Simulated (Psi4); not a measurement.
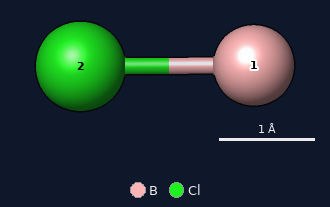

**Figure 1.** The structure (ball-and-stick view, seen on its broad side; atoms are numbered from 1 in the order of the input). Bond lengths as drawn: B–Cl 1.83 Å.

Frequency calculation of BCl (part 1 of 2)

BCl, computed with HF-3c/MINIX, RHF (Psi4 1.11).

The geometry was optimised with HF-3c/MINIX.

### Input file (input.in)
```
memory 1600 MB

molecule {
  B     -0.000575     0.052438    -0.156909
  Cl     0.043100     0.036503     1.671762
  units angstrom
}

set globals {
  reference                  rks
  t                          400.0
  rotational_symmetry_number 1
  scf_type                   pk
}

frequency('hf-3c')
print_variables()
```

Run as:
```bash
psi4 -i input.in -o input.out -n 1
```

### Log
```
Psi4 1.11 release

gradient() will perform analytic gradient computation.

   => Loading Basis Set <=

    Name: MINIX
    Role: ORBITAL
    Keyword: BASIS

   => HF3C: Empirical Dispersion <=

        s6 =       1.000000
        s8 =       0.877700
        a1 =       0.417100
        a2 =       2.914900

         ---------------------------------------------------------
                                   SCF
                              RKS Reference
                        1 Threads,   1525 MiB Core
         ---------------------------------------------------------

  ==> Geometry <==

    Molecular point group: c2v
    Full point group: C_inf_v

    Geometry (in Angstrom), charge = 0, multiplicity = 1:

       Center              X                  Y                   Z               Mass
    ------------   -----------------  -----------------  -----------------  -----------------
         B           -0.000000000000     0.000000000000    -1.391251677184    11.009305360000
         CL           0.000000000000    -0.000000000000     0.438010211145    34.968852682000

  Running in c2v symmetry.

  Rotational constants: A = ************  B =      0.60167  C =      0.60167 [cm^-1]
  Rotational constants: A = ************  B =  18037.47302  C =  18037.47302 [MHz]
  Nuclear repulsion =   24.589187143701892

  Charge       = 0
  Multiplicity = 1
  Electrons    = 22
  Nalpha       = 11
  Nbeta        = 11

  ==> Algorithm <==

  SCF Algorithm Type is PK.
  DIIS enabled.
  MOM disabled.
  Fractional occupation disabled.
  Guess Type is SAD.
  Energy threshold   = 1.00e-08
  Density threshold  = 1.00e-08
  Integral threshold = 1.00e-12

  ==> Primary Basis <==

  Basis Set: MINIX
    Blend: MINIX
    Number of shells: 9
    Number of basis functions: 19
    Number of Cartesian functions: 20
    Spherical Harmonics?: true
    Max angular momentum: 2

  ==> Integral Setup <==

  Using in-core PK algorithm.
   Calculation information:
      Number of atoms:                   2
      Number of AO shells:               9
      Number of primitives:             25
      Number of atomic orbitals:        20
      Number of basis functions:        19

      Integral cutoff                 1.00e-12
      Number of threads:                 1

  Performing in-core PK
  Using 36290 doubles for integral storage.
  We computed 986 shell quartets total.
  Whereas there are 1035 unique shell quartets.

  ==> DiskJK: Disk-Based J/K Matrices <==

    J tasked:                  Yes
    K tasked:                  Yes
    wK tasked:                  No
    Memory [MiB]:             1144
    Schwarz Cutoff:          1E-12

  Minimum eigenvalue in the overlap matrix is 2.9574543968E-01.
  Reciprocal condition number of the overlap matrix is 1.6614749837E-01.
    Using symmetric orthogonalization.

  ==> Pre-Iterations <==

  SCF Guess: Superposition of Atomic Densities via on-the-fly atomic UHF (no occupation information).

   -------------------------
    Irrep   Nso     Nmo
   -------------------------
     A1        10      10
     A2         1       1
     B1         4       4
     B2         4       4
   -------------------------
    Total      19      19
   -------------------------

  ==> Iterations <==

                        Total Energy        Delta E     RMS |[F,P]|

   @RKS iter SAD:  -481.00586924495281   -4.81006e+02   0.00000e+00
   @RKS iter   1:  -481.73651571036021   -7.30646e-01   1.17748e-02 ADIIS/DIIS
   @RKS iter   2:  -481.75013063126329   -1.36149e-02   3.20129e-03 ADIIS/DIIS
   @RKS iter   3:  -481.75121081244720   -1.08018e-03   6.15927e-04 ADIIS/DIIS
   @RKS iter   4:  -481.75129550517772   -8.46927e-05   1.43547e-04 ADIIS/DIIS
   @RKS iter   5:  -481.75130143979999   -5.93462e-06   3.00736e-05 DIIS
   @RKS iter   6:  -481.75130174770851   -3.07909e-07   3.61885e-06 DIIS
   @RKS iter   7:  -481.75130175128908   -3.58057e-09   2.91405e-07 DIIS
   @RKS iter   8:  -481.75130175130442   -1.53477e-11   2.24323e-08 DIIS
   @RKS iter   9:  -481.75130175130437    5.68434e-14   1.63459e-09 DIIS
  Energy and wave function converged.

  ==> Post-Iterations <==

    Orbital Energies [Eh]
    ---------------------

    Doubly Occupied:

       1A1  -104.077230     2A1   -10.509080     3A1    -7.942056
       1B1    -7.938978     1B2    -7.938978     4A1    -7.596261
       5A1    -1.110652     6A1    -0.626745     2B2    -0.486255
       2B1    -0.486255     7A1    -0.360493

    Virtual:

       3B2     0.124359     3B1     0.124359     8A1     0.333747
       1A2     1.022664     9A1     1.022664     4B1     1.025262
       4B2     1.025262    10A1     1.100254

    Final Occupation by Irrep:
             A1    A2    B1    B2
    DOCC [     7,    0,    2,    2 ]
    NA   [     7,    0,    2,    2 ]
    NB   [     7,    0,    2,    2 ]

  @RKS Final Energy:  -481.75130175130437

   => Energetics <=

    Nuclear Repulsion Energy =             24.5891871437018921
    One-Electron Energy =                -714.5233990272326992
    Two-Electron Energy =                 208.1887155549353565
    Total Energy =                       -481.7513017513043678

Computation Completed

Properties will be evaluated at   0.000000,   0.000000,   0.000000 [a0]

Properties computed using the SCF density matrix

 Multipole Moments:

 ------------------------------------------------------------------------------------
     Multipole            Electronic (a.u.)      Nuclear  (a.u.)        Total (a.u.)
 ------------------------------------------------------------------------------------

 L = 1.  Multiply by 2.5417464519 to convert [e a0] to [Debye]
 Dipole X            :          0.0000000           -0.0000000           -0.0000000
 Dipole Y            :          0.0000000            0.0000000            0.0000000
 Dipole Z            :         -0.9831111            0.9258056           -0.0573056
 Magnitude           :                                                    0.0573056

 ------------------------------------------------------------------------------------

	total time  =          2 seconds =       0.03 minutes

         ------------------------------------------------------------
                                   SCF GRAD
         ------------------------------------------------------------

  ==> Geometry <==

    Molecular point group: c2v
    Full point group: C_inf_v

    Geometry (in Angstrom), charge = 0, multiplicity = 1:

       Center              X                  Y                   Z               Mass
    ------------   -----------------  -----------------  -----------------  -----------------
         B           -0.000000000000     0.000000000000    -1.391251677184    11.009305360000
         CL           0.000000000000    -0.000000000000     0.438010211145    34.968852682000

  Nuclear repulsion =   24.589187143701892

  ==> Basis Set <==

  Basis Set: MINIX
    Blend: MINIX
    Number of shells: 9
    Number of basis functions: 19
    Number of Cartesian functions: 20
    Spherical Harmonics?: true
    Max angular momentum: 2

  ==> DirectJKGrad: Integral-Direct SCF Gradients <==

    Gradient:                    1
    J tasked:                  Yes
    K tasked:                  Yes
    wK tasked:                  No
    Integrals threads:           1
    Schwarz Cutoff:          1E-12

  -Total Gradient:
     Atom            X                  Y                   Z
    ------   -----------------  -----------------  -----------------
       1        0.000000000000     0.000000000000     0.000058810484
       2       -0.000000000000    -0.000000000000    -0.000058810483

	total time  =          0 seconds =       0.00 minutes

  Based on options and gradient (rms=3.40E-05), recommend projecting translations and projecting rotations.
hessian() will perform analytic frequency computation.

   => Loading Basis Set <=

    Name: MINIX
    Role: ORBITAL
    Keyword: BASIS

   => HF3C: Empirical Dispersion <=

        s6 =       1.000000
        s8 =       0.877700
        a1 =       0.417100
        a2 =       2.914900

         ---------------------------------------------------------
                                   SCF
                              RKS Reference
                        1 Threads,   1525 MiB Core
         ---------------------------------------------------------

  ==> Geometry <==

    Molecular point group: c2v
    Full point group: C_inf_v

    Geometry (in Angstrom), charge = 0, multiplicity = 1:

       Center              X                  Y                   Z               Mass
    ------------   -----------------  -----------------  -----------------  -----------------
         B            0.000000000000     0.000000000000    -1.391251677184    11.009305360000
         CL          -0.000000000000    -0.000000000000     0.438010211145    34.968852682000

  Running in c2v symmetry.

  Rotational constants: A = ************  B =      0.60167  C =      0.60167 [cm^-1]
  Rotational constants: A = ************  B =  18037.47302  C =  18037.47302 [MHz]
  Nuclear repulsion =   24.589187143701896

  Charge       = 0
  Multiplicity = 1
  Electrons    = 22
  Nalpha       = 11
  Nbeta        = 11

  ==> Algorithm <==

  SCF Algorithm Type is PK.
  DIIS enabled.
  MOM disabled.
  Fractional occupation disabled.
  Guess Type is SAD.
  Energy threshold   = 1.00e-08
  Density threshold  = 1.00e-08
  Integral threshold = 1.00e-12

  ==> Primary Basis <==

  Basis Set: MINIX
    Blend: MINIX
    Number of shells: 9
    Number of basis functions: 19
    Number of Cartesian functions: 20
    Spherical Harmonics?: true
    Max angular momentum: 2

  ==> Integral Setup <==

  Using in-core PK algorithm.
   Calculation information:
      Number of atoms:                   2
      Number of AO shells:               9
      Number of primitives:             25
      Number of atomic orbitals:        20
      Number of basis functions:        19

      Integral cutoff                 1.00e-12
      Number of threads:                 1

  Performing in-core PK
  Using 36290 doubles for integral storage.
  We computed 986 shell quartets total.
  Whereas there are 1035 unique shell quartets.

  ==> DiskJK: Disk-Based J/K Matrices <==

    J tasked:                  Yes
    K tasked:                  Yes
    wK tasked:                  No
    Memory [MiB]:             1144
    Schwarz Cutoff:          1E-12

  Minimum eigenvalue in the overlap matrix is 2.9574543968E-01.
  Reciprocal condition number of the overlap matrix is 1.6614749837E-01.
    Using symmetric orthogonalization.

  ==> Pre-Iterations <==

  SCF Guess: Superposition of Atomic Densities via on-the-fly atomic UHF (no occupation information).

   -------------------------
    Irrep   Nso     Nmo
   -------------------------
     A1        10      10
     A2         1       1
     B1         4       4
     B2         4       4
   -------------------------
    Total      19      19
   -------------------------

  ==> Iterations <==

                        Total Energy        Delta E     RMS |[F,P]|

   @RKS iter SAD:  -481.00586924495269   -4.81006e+02   0.00000e+00
   @RKS iter   1:  -481.73651571036004   -7.30646e-01   1.17748e-02 ADIIS/DIIS
   @RKS iter   2:  -481.75013063126318   -1.36149e-02   3.20129e-03 ADIIS/DIIS
   @RKS iter   3:  -481.75121081244691   -1.08018e-03   6.15927e-04 ADIIS/DIIS
   @RKS iter   4:  -481.75129550517750   -8.46927e-05   1.43547e-04 ADIIS/DIIS
   @RKS iter   5:  -481.75130143980005   -5.93462e-06   3.00736e-05 DIIS
   @RKS iter   6:  -481.75130174770811   -3.07908e-07   3.61885e-06 DIIS
   @RKS iter   7:  -481.75130175128857   -3.58045e-09   2.91405e-07 DIIS
   @RKS iter   8:  -481.75130175130369   -1.51203e-11   2.24323e-08 DIIS
   @RKS iter   9:  -481.75130175130374   -5.68434e-14   1.63459e-09 DIIS
  Energy and wave function converged.

  ==> Post-Iterations <==

    Orbital Energies [Eh]
    ---------------------

    Doubly Occupied:

       1A1  -104.077230     2A1   -10.509080     3A1    -7.942056
       1B2    -7.938978     1B1    -7.938978     4A1    -7.596261
       5A1    -1.110652     6A1    -0.626745     2B2    -0.486255
       2B1    -0.486255     7A1    -0.360493

    Virtual:

       3B1     0.124359     3B2     0.124359     8A1     0.333747
       1A2     1.022664     9A1     1.022664     4B1     1.025262
       4B2     1.025262    10A1     1.100254

    Final Occupation by Irrep:
             A1    A2    B1    B2
    DOCC [     7,    0,    2,    2 ]
    NA   [     7,    0,    2,    2 ]
    NB   [     7,    0,    2,    2 ]

  @RKS Final Energy:  -481.75130175130374

   => Energetics <=

    Nuclear Repulsion Energy =             24.5891871437018956
    One-Electron Energy =                -714.5233990272316760
    Two-Electron Energy =                 208.1887155549349586
    Total Energy =                       -481.7513017513037425

Computation Completed

Properties will be evaluated at   0.000000,   0.000000,   0.000000 [a0]

Properties computed using the SCF density matrix

 Multipole Moments:

 ------------------------------------------------------------------------------------
     Multipole            Electronic (a.u.)      Nuclear  (a.u.)        Total (a.u.)
 ------------------------------------------------------------------------------------

 L = 1.  Multiply by 2.5417464519 to convert [e a0] to [Debye]
 Dipole X            :          0.0000000           -0.0000000           -0.0000000
 Dipole Y            :          0.0000000           -0.0000000           -0.0000000
 Dipole Z            :         -0.9831111            0.9258056           -0.0573056
 Magnitude           :                                                    0.0573056

 ------------------------------------------------------------------------------------

	total time  =          0 seconds =       0.00 minutes

   Analytical Dispersion Hessians are not supported by any engine.
       Computing the Hessian through finite difference of gradients.

         ----------------------------------------------------------
                                   FINDIF
         ----------------------------------------------------------
```

Timing: the Psi4 run behind this (2 atoms in its input) took 4.8 s (wall time) on one thread of Intel Xeon Platinum 8259CL (Skylake/Cascade Lake). The host was shared, so the time is rough.
